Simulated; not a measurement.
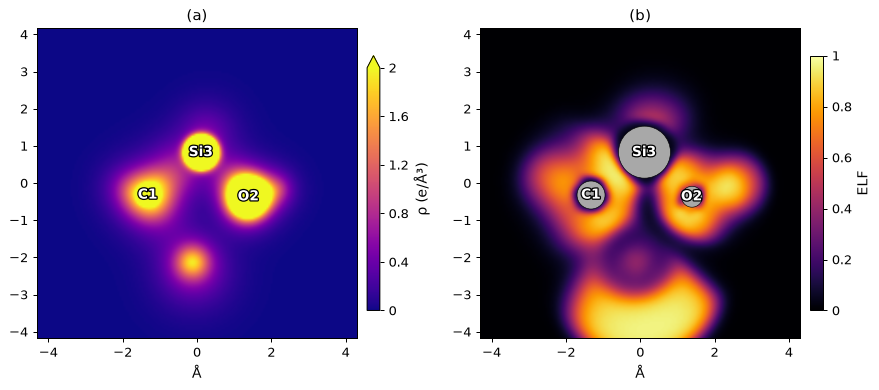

CH6OSiSn. (a) electron density; (b) electron localisation function on the plane of atoms C1, Si3 and O2. Grey discs cover the atomic cores in the ELF map.

Geometry: PBE-D3(BJ)/def2-SVP; core potentials replace the inner electrons of Sn.

These are results of an electronic-structure code, isolated molecule in a Gaussian basis; Kohn-Sham density functional theory, functional PBE0, not measurements.

Input file:

```
crystal:
  periodic: [false, false, false]
  atoms:
    - {symbol: C, position_ang: [1.095069, -0.105844, -1.010169]}
    - {symbol: O, position_ang: [-0.434696, -0.234686, 1.229594]}
    - {symbol: Si, position_ang: [0.660795, -1.277344, 0.344690]}
    - {symbol: Sn, position_ang: [0.426040, 1.780612, 0.136099]}
    - {symbol: H, position_ang: [-0.112077, -2.530548, 0.019644]}
    - {symbol: H, position_ang: [2.178063, -0.071763, -1.239193]}
    - {symbol: H, position_ang: [1.856848, 1.608471, 1.240030]}
    - {symbol: H, position_ang: [-0.572625, -0.377611, 2.183198]}
    - {symbol: H, position_ang: [0.510489, -0.234146, -1.941493]}
    - {symbol: H, position_ang: [1.804478, -1.630480, 1.257380]}
basis:
  gaussian:
    orbitals: def2-TZVPD
hamiltonian:
  xc: pbe0
output:
  forces: true
  orbitals: {seedname: orbitals}
```

Launched as:

```sh
dft run input.yaml --threads 2 --pin off --max-ram 4350MiB --events-out events.jsonl --progress --plain --runs-dir runs
```

Question: Describe what can be read from this map.

Answer: The plane passes through C, O and Si nuclei. Si–O (1.75 Å): ρ is about 0.93 e/Å³ halfway; the ELF peaks at about 0.90 between the atoms; a polar covalent bond. C–Si (1.84 Å): ρ is about 1 e/Å³ halfway; the ELF peaks at about 0.95 between the atoms; localised, covalent bonding.

The run behind this (10 atoms in its input) took 8.1 s on 2 threads of Arm Neoverse V2. The host was shared, so the time is rough. The program was a development build.
